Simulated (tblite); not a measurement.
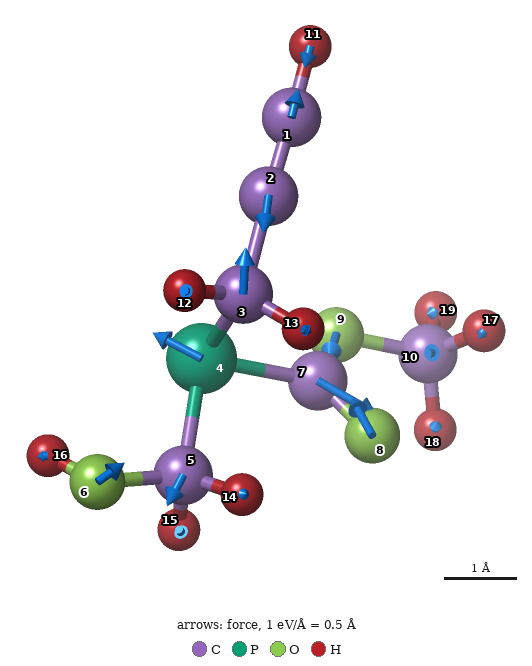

Starting geometry of C$_{6}$H$_{9}$O$_{3}$P with the computed forces as blue arrows. Style: ball-and-stick. Shown from a free direction.

These are results of GFN2-xTB geometry optimisation, gas phase in tblite, not measurements. 

Is this structure relaxed? If not, where do the atoms go?

Answer. It isn't relaxed: the largest force vector, on C7, is 1.93 eV/Å. The final displacements have little in common with the starting forces (cosine between the two patterns 0.14). After 143 geometry steps the energy has fallen by 6.95 kcal/mol. O8 moves most after the best rigid fit: 0.82 Å. By element the largest moves are O 0.82 Å, H 0.58 Å, C 0.46 Å, P 0.21 Å. Among the contacts that change: C2–C3 1.477 → 1.441 Å, C3–P4 1.843 → 1.879 Å, P4–C5 1.848 → 1.880 Å, P4–C7 1.827 → 1.857 Å. Among the angles between lasting bonds that change: P4–C7–O9 116.5° → 107.3°, P4–C7–O8 117.9° → 126.3°, O6–C5–H15 106.9° → 111.9°. Groups turn about P4–C7 by about 35°, O9–C10 by about 35°.

The GFN2-xTB geometry optimisation behind this (19 atoms in its input) took 1.2 s on one thread of Arm Neoverse V1, with a peak memory of 0.18 GiB. The host was shared, so the time is rough.
